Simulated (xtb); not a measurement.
# CH4O3Zn (SMILES O[C](O)(O)[ZnH]): GFN2-xTB

Aim: the vertical singlet–triplet gap of CH4O3Zn at GFN2-xTB, from 2 runs. 

The results are computed with xtb 6.7.1.

13 further runs of the same task are left out: 13 set aside as unsound or not needed.

## (1) The structure to begin with

CH4O3Zn has 9 atoms, charge 0, and is taken as a singlet. SMILES: `O[C](O)(O)[ZnH]`. The shape comes from GFN2-xTB, which is rough for such elements, and wasn't checked as a minimum. This is one conformer, not always the lowest.

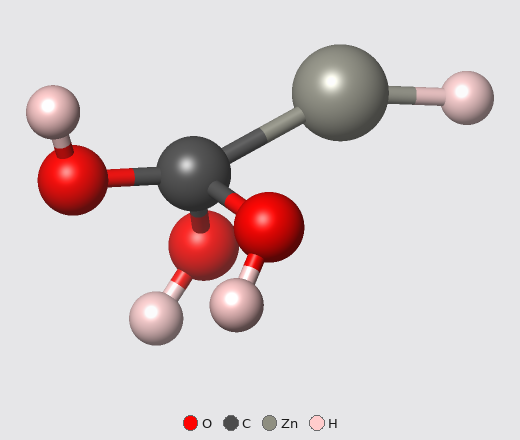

Viewed from a chosen angle; oxygen red, carbon dark grey, zinc grey, hydrogen pink.

## (2) Energy and forces at GFN2-xTB

mol.xyz

```xyz
9
CH4O3Zn
O     -0.53447     0.59119    -0.99211
C     -0.18402    -0.34272     0.00719
O      1.11551     0.02330     0.49192
O     -0.10780    -1.59394    -0.61626
Zn    -0.87597     0.97593     1.28272
H     -0.05552     0.38291    -1.81216
H      1.78444    -0.11340    -0.20181
H     -0.21163    -2.29563     0.03117
H     -0.93054     2.37237     1.80934
```

Command:

```sh
xtb mol.xyz --gfn 2 --grad | tee run.log
```

What it wrote:

```text
* xtb version 6.7.1
[...]
          :  # basis functions                  24          :
[...]
          :  # electrons                        28          :
[...]
          :  Hamiltonian                  GFN2-xTB          :
[...]
          :  net charge                          0          :
          :  unpaired electrons                  0          :
[...]
   *** convergence criteria satisfied after 12 iterations ***
[...]
         ::                     SUMMARY                     ::
         :::::::::::::::::::::::::::::::::::::::::::::::::::::
         :: total energy             -16.908165584613 Eh    ::
         :: gradient norm              0.000633009386 Eh/a0 ::
         :: HOMO-LUMO gap              4.607275936713 eV    ::
         ::.................................................::
         :: SCC energy               -16.984446709010 Eh    ::
         :: -> isotropic ES            0.104285014273 Eh    ::
         :: -> anisotropic ES         -0.002460592131 Eh    ::
         :: -> anisotropic XC         -0.003357387262 Eh    ::
         :: -> dispersion             -0.004370154429 Eh    ::
         :: repulsion energy           0.076281124397 Eh    ::
         :: add. restraining           0.000000000000 Eh    ::
         :: total charge              -0.000000000000 e     ::
         :::::::::::::::::::::::::::::::::::::::::::::::::::::
[...]
        14        2.0000           -0.3720492             -10.1240 (HOMO)
        15                         -0.2027349              -5.5167 (LUMO)
[...]
     #   Z          covCN         q      C6AA      α(0)
     1   8 O        1.971    -0.427    21.323     6.236
     2   6 C        3.388     0.256    19.778     6.904
     3   8 O        1.952    -0.452    21.839     6.311
     4   8 O        1.656    -0.454    21.918     6.320
     5  30 Zn       2.347     0.222   122.598    21.629
     6   1 H        0.804     0.302     0.716     1.329
     7   1 H        0.804     0.292     0.746     1.356
     8   1 H        0.805     0.300     0.721     1.334
     9   1 H        0.889    -0.039     3.840     3.067
[...]
     #   Z sym  total        # sym  WBO       # sym  WBO       # sym  WBO
 ---------------------------------------------------------------------------
     1   8 O    2.114 --     2 C    0.966     6 H    0.875     5 Zn   0.179
     2   6 C    3.692 --     4 O    0.985     1 O    0.966     3 O    0.929
                             5 Zn   0.628     9 H    0.164
     3   8 O    2.093 --     2 C    0.929     7 H    0.881     5 Zn   0.182
     4   8 O    2.006 --     2 C    0.985     8 H    0.893
     5  30 Zn   1.852 --     9 H    0.803     2 C    0.628     3 O    0.182
                             1 O    0.179
     6   1 H    0.909 --     1 O    0.875
     7   1 H    0.915 --     3 O    0.881
     8   1 H    0.910 --     4 O    0.893
     9   1 H    0.998 --     5 Zn   0.803     2 C    0.164
 ---------------------------------------------------------------------------
[...]
molecular dipole:
                 x           y           z       tot (Debye)
 q only:        0.014      -0.205       0.191
   full:        0.330      -0.638      -0.153       1.868
molecular quadrupole (traceless):
[...]
          | TOTAL ENERGY              -16.908165584613 Eh   |
          | GRADIENT NORM               0.000633009386 Eh/α |
          | HOMO-LUMO GAP               4.607275936713 eV   |
           -------------------------------------------------
[...]
```

Standard error:

```text
normal termination of xtb
```

Run time: 0.039 s. Hardware: 1 thread of Intel Xeon Platinum 8375C at 2.90GHz (Ice Lake), shared host.

## (3) The triplet

.CHRG

```
0
```

.UHF

```
2
```

geom.xyz

```xyz
9
CH4O3Zn
O     -0.53447     0.59119    -0.99211
C     -0.18402    -0.34272     0.00719
O      1.11551     0.02330     0.49192
O     -0.10780    -1.59394    -0.61626
Zn    -0.87597     0.97593     1.28272
H     -0.05552     0.38291    -1.81216
H      1.78444    -0.11340    -0.20181
H     -0.21163    -2.29563     0.03117
H     -0.93054     2.37237     1.80934
```

Command:

```sh
xtb --grad --gfn 2 -- geom.xyz | tee run.log
```

What it wrote (excerpt; [...] marks lines left out):

```text
* xtb version 6.7.1
[...]
          :  # basis functions                  24          :
[...]
          :  # electrons                        28          :
[...]
          :  Hamiltonian                  GFN2-xTB          :
[...]
          :  net charge                          0          :
          :  unpaired electrons                  2          :
[...]
   *** convergence criteria satisfied after 12 iterations ***
[...]
         ::                     SUMMARY                     ::
         :::::::::::::::::::::::::::::::::::::::::::::::::::::
         :: total energy             -16.715892025795 Eh    ::
         :: gradient norm              0.168707274550 Eh/a0 ::
         :: HOMO-LUMO gap              3.670286455024 eV    ::
         ::.................................................::
         :: SCC energy               -16.792173150192 Eh    ::
         :: -> isotropic ES            0.084622318182 Eh    ::
         :: -> anisotropic ES         -0.002933215198 Eh    ::
         :: -> anisotropic XC         -0.005128003455 Eh    ::
         :: -> dispersion             -0.004409002316 Eh    ::
         :: repulsion energy           0.076281124397 Eh    ::
         :: add. restraining           0.000000000000 Eh    ::
         :: total charge               0.000000000000 e     ::
         :::::::::::::::::::::::::::::::::::::::::::::::::::::
[...]
        15        1.0000           -0.1680578              -4.5731 (HOMO)
        16                         -0.0331773              -0.9028 (LUMO)
[...]
molecular dipole:
                 x           y           z       tot (Debye)
 q only:        0.375      -0.945      -0.443
   full:        1.265      -0.905      -1.334       5.208
molecular quadrupole (traceless):
[...]
          | TOTAL ENERGY              -16.715892025795 Eh   |
          | GRADIENT NORM               0.168707274550 Eh/α |
          | HOMO-LUMO GAP               3.670286455024 eV   |
           -------------------------------------------------
[...]
```

Standard error:

```text
normal termination of xtb
```

It took 0.039 s on 1 thread of Intel Xeon Platinum 8375C at 2.90GHz (Ice Lake), shared host.

## (4) Summary of results

At GFN2-xTB:

```
                                        quantity          value
                           singlet: total energy   -16.90817 Eh
                          singlet: dipole moment         1.87 D
                            singlet: HOMO energy      -10.12 eV
                            singlet: LUMO energy       -5.52 eV
                          singlet: HOMO–LUMO gap        4.61 eV
                      singlet: dispersion energy  -11.47 kJ/mol
               singlet: largest force on an atom     0.014 eV/Å
         singlet: mean polarisability (D4 model)     54.5 bohr³
                           triplet: total energy   -16.71589 Eh
                          triplet: dipole moment         5.21 D
            triplet: HOMO energy (partly filled)       -4.57 eV
                            triplet: LUMO energy       -0.90 eV
                      triplet: dispersion energy  -11.58 kJ/mol
               triplet: largest force on an atom     6.350 eV/Å
         triplet: mean polarisability (D4 model)     54.9 bohr³
vertical energy of the triplet above the singlet       5.232 eV
```

**Reading.** The method runs without spin polarisation, so open shells lack the exchange term that lowers high spin: such gaps come out too high and can have the wrong sign. At this shape the triplet lies 5.23 eV (121 kcal/mol) above the singlet.
